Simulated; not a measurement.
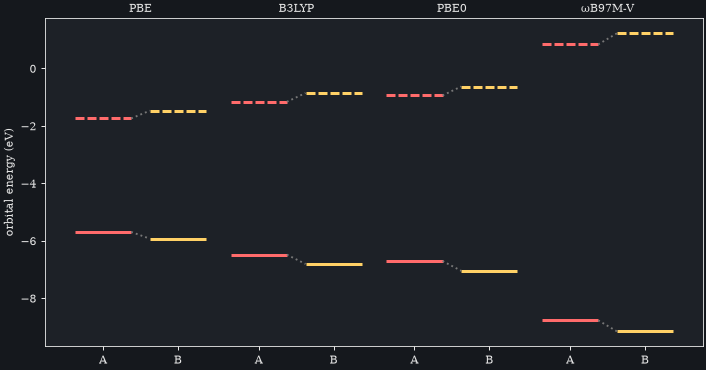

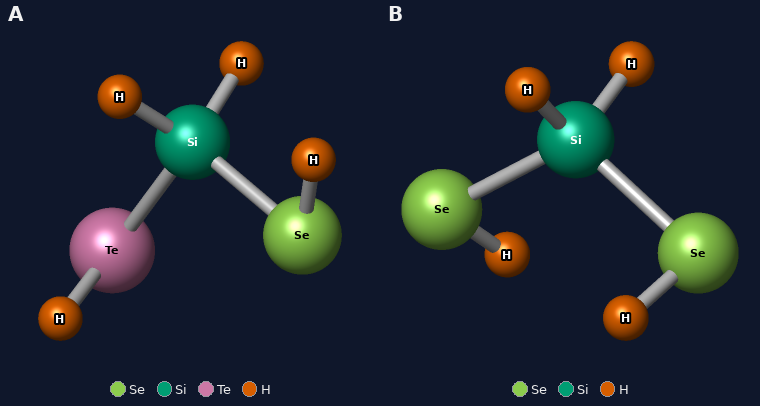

One change: A, SiH₄TeSe (SMILES [SeH][SiH2][TeH]), becomes B, SiH₄Se₂ (SMILES [SeH][SiH2][SeH]). TeH on Si is replaced by SeH. HOMO (solid) and LUMO (dashed) computed in def2-TZVPP at PBE0-D4/def2-TZVP geometries, both minima by their frequencies, gas phase. Empty levels above zero depend strongly on the basis.

### What does the change do to HOMO and LUMO?

PBE: the HOMO falls by 0.24 eV, the LUMO rises by 0.27 eV, and the separation goes from 3.95 to 4.46 eV. B3LYP: the HOMO falls by 0.33 eV, the LUMO rises by 0.30 eV, and the separation goes from 5.32 to 5.95 eV. PBE0: the HOMO falls by 0.34 eV, the LUMO rises by 0.31 eV, and the separation goes from 5.76 to 6.42 eV. ωB97M-V: the HOMO falls by 0.38 eV, the LUMO rises by 0.39 eV, and the separation goes from 9.60 to 10.37 eV.

### Do the functionals agree on the effect?

They agree on the direction for both levels; the HOMO shift lies between −0.38 and −0.24 eV and the LUMO shift between 0.27 and 0.39 eV, while the separations themselves differ by up to 5.9 eV between functionals.

Caveats: core potentials past krypton; spin-orbit coupling is left out, and with Te it can shift these values.
